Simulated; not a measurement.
# The atoms of amorphous silicon

Amorphous silicon at 2.28 g/cm³. The cell comes from a melt at 3000 K, run with the modified Tersoff potential of Kumagai and co-workers (2007) and cooled to 300 K at 60 K/ps. After that cell and atoms were relaxed with PBE. The frame is the periodic cell.

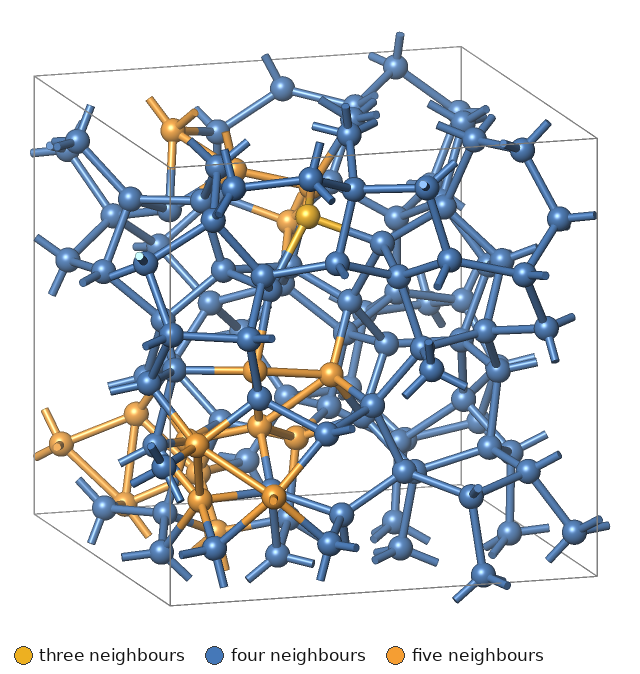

85 % of the atoms have four neighbours, 14 % five and 1 % three. Sticks that end in the air lead to the next copy of the cell.

Unless a measurement is named, the values are calculated.

Cost of the run (cell relaxation, PBE, Si, 121 atoms, k-mesh 1×1×1, cutoff 420 eV): 12 min of wall time on 8 threads of Arm Neoverse N1, shared host.
